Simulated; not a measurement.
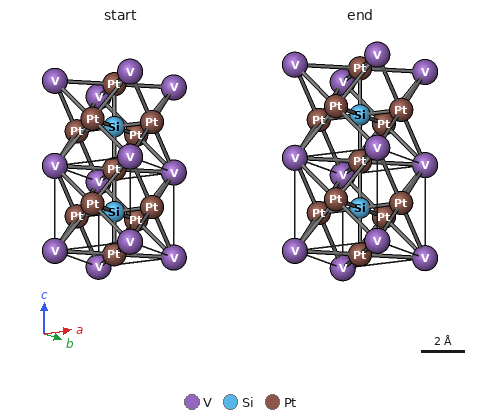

The structure of solid VSiPt₃ (built on the cubic perovskite type) (coarse preliminary run) before (left) and after (right) a relaxation, at one scale.

The picture is a ball-and-stick view of the cell of the calculation, repeated 1 × 1 × 2 with one cell outlined, seen from a free direction.

Case: cubic perovskite type (Pm-3m, No. 221).

These are results of DFT PBE, scalar-relativistic, plane waves, PAW, not measurements. Set-up: plane-wave cutoff 420 eV; k-point mesh 4 × 4 × 4; occupations gaussian; smearing width 0.1 eV; collinear spin; cell and atoms relaxed; force threshold 0.04 eV/Å; at most 70 steps.

### Describe what moved and what it gained.

After 5 accepted moves (7 points after the start) the energy has fallen by 754 meV per atom. All forces vanish by symmetry, so only the cell relaxes. The pressure goes from 71.65 to 0.07 GPa. At 2 points the geometry stayed and the basis and grid were re-selected for the new cell (energy shift of 6.6 meV per atom at most each time). No atom moves by more than 0.005 Å relative to the cell. The volume changes by +31.3 %, with a = b = c 4.113 → 4.504 Å (+9.5 %). Near-neighbour distances that change, for instance: Pt–V 2.909 → 3.185 Å, Pt–Si 2.057 → 2.252 Å. The space group stays Pm-3m (No. 221). Cost: 37 s on 1 thread of Arm Neoverse V2 (shared host), peak memory 0.4 GiB.

Limits of the set-up: the k-point mesh may be coarse for a cell with partly filled bands.
